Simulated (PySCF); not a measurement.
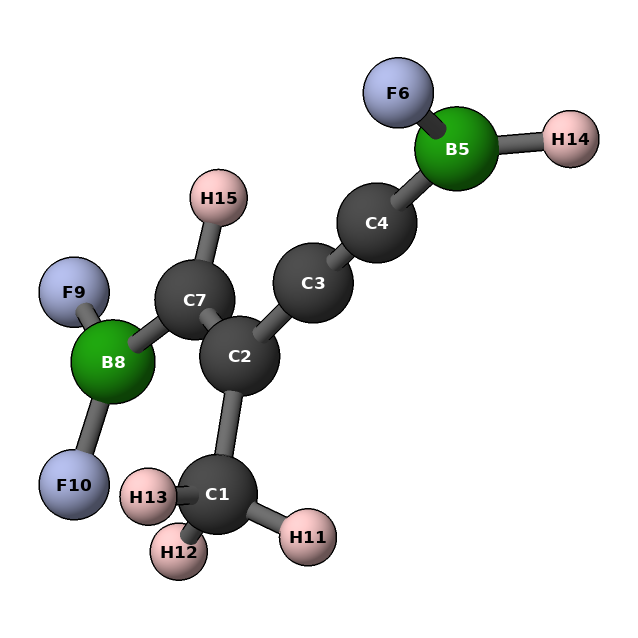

Computed geometry: GFN2-xTB optimisation. No frequency run is at hand to confirm it as a minimum. Method: GIAO PBE0/pcSseg-1 NMR shielding, non-relativistic, gas phase (PySCF 2.14.0). Principal shieldings σ11 ≤ σ22 ≤ σ33, span Ω = σ33 − σ11, skew κ = 3(σiso − σ22)/Ω.

Give the shielding tensors of the C atoms.

```tsv
atom	σ11	σ22	σ33	σiso	Ω	κ
C1	143.7	159.7	184.8	162.7	41.1	0.22
C2	−97.5	27.6	155.4	28.5	252.9	0.01
C3	−35.9	−7.1	241.0	66.0	276.9	0.79
C4	8.8	18.1	195.7	74.2	187.0	0.90
C7	−46.8	62.3	163.8	59.8	210.6	−0.04
```

Shieldings and span in ppm.

The geometry is semi-empirical. Around B such bond lengths and angles can be off by a tenth of an ångström or more and by several degrees, and values that hang on the shape move with them.

Run time: the PBE0/pcSseg-1 NMR shielding run behind this (15 atoms in its input) needed 34 s of wall time on one thread of Arm Neoverse V2, with a peak memory of 0.84 GiB. The host was shared with other jobs, which can slow a run.
